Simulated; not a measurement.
## Electronic structure of C3H7BZn in real space

The calculation's input:

```
crystal:
  periodic: [false, false, false]
  atoms:
    - {symbol: C, position_ang: [0.358904, -2.004709, 0.036990]}
    - {symbol: C, position_ang: [0.490045, -0.712193, 0.784498]}
    - {symbol: C, position_ang: [-0.448095, -0.153701, 1.581024]}
    - {symbol: B, position_ang: [-0.292209, 1.250281, 2.211172]}
    - {symbol: Zn, position_ang: [0.193985, 0.832896, 4.315842]}
    - {symbol: H, position_ang: [1.153789, -2.707929, 0.324618]}
    - {symbol: H, position_ang: [-0.608313, -2.483990, 0.220937]}
    - {symbol: H, position_ang: [0.465387, -1.848096, -1.045717]}
    - {symbol: H, position_ang: [1.434168, -0.180387, 0.647743]}
    - {symbol: H, position_ang: [-1.382829, -0.710235, 1.697814]}
    - {symbol: H, position_ang: [0.717854, 1.868109, 1.996213]}
    - {symbol: H, position_ang: [-1.274199, 1.864938, 2.535723]}
basis:
  gaussian: {orbitals: def2-SVPD}
output: {forces: true, orbitals: {seedname: orbitals}}
hamiltonian: {xc: pbe0}
```

Command:

```sh
dft run input.yaml --threads 2 --pin off --max-ram 4350MiB --events-out events.jsonl --progress --plain --runs-dir runs
```

Geometry: B3LYP/6-31G*.

Theory: isolated molecule in a Gaussian basis; Kohn-Sham density functional theory, functional PBE0.

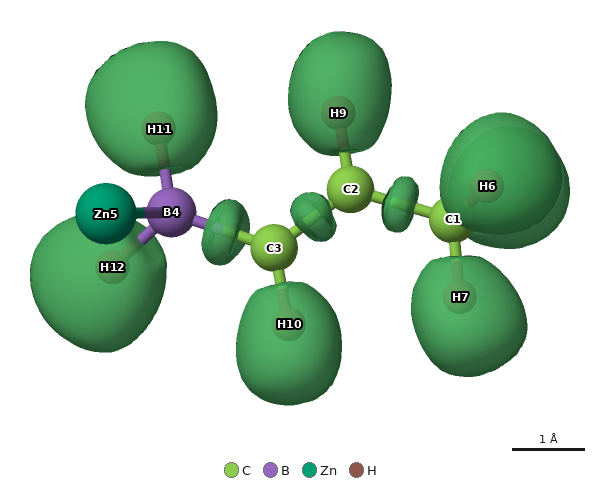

Figure 1. Isosurface of the electron localisation function at 0.85 (green), seen across its widest extent. Core shells and regions of very low density are left out.

> Describe the localisation domains.

At this value the surface marks out one region between bonded B–C atoms (shared pairs), two regions between bonded C–C atoms (shared pairs) and seven regions around hydrogen nuclei.


C–C (1.35 Å): the ELF peaks at about 0.95 between the atoms; localised, covalent bonding. C–B (1.55 Å): the ELF peaks at about 0.95 between the atoms; a shared electron pair.

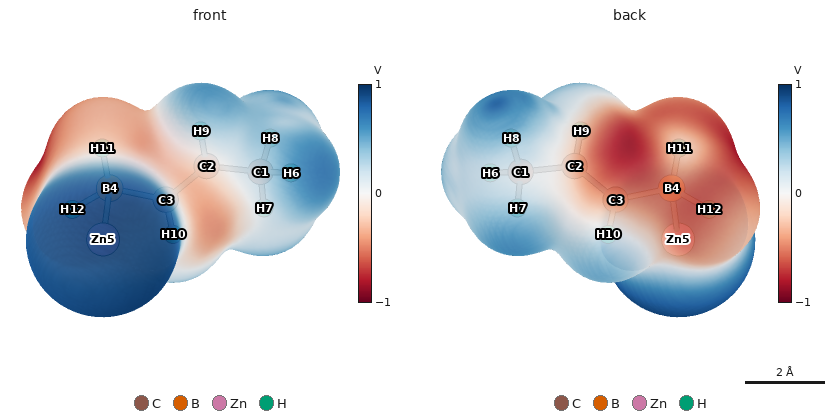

Figure 2. The molecular electrostatic potential painted on the density surface at 0.002 e/bohr³, seen from the front and from behind; the colour scale runs from red (negative) to blue (positive).

> Where is the surface potential most negative and most positive?

The most negative region (about −0.8 V) lies over the π face of C2 and C3, the most positive (about +1.0 V) over Zn5.

> How polar is the molecule by this calculation?

Its dipole moment is 1.85 D.

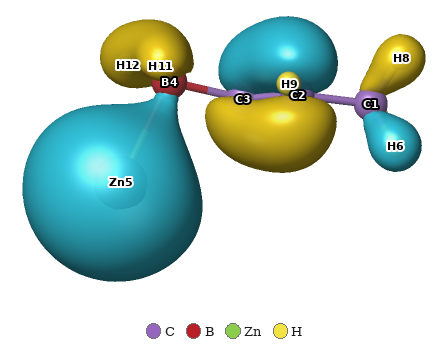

Figure 3. The HOMO at ±0.08 Å⁻³ᐟ² (yellow and cyan are the two phases), seen from one side.

> Describe this orbital and give its energy.

It lies mainly on Zn5 (about 55 %), C2 (about 15 %), C3 (about 10 %) and B4 (about 5 %). Its energy is −6.20 eV.

Cost: the run behind this (12 atoms in its input) needed 5.4 s of wall time on 2 threads of Arm Neoverse V2. The host was shared, so the time is rough. The program was a development build.
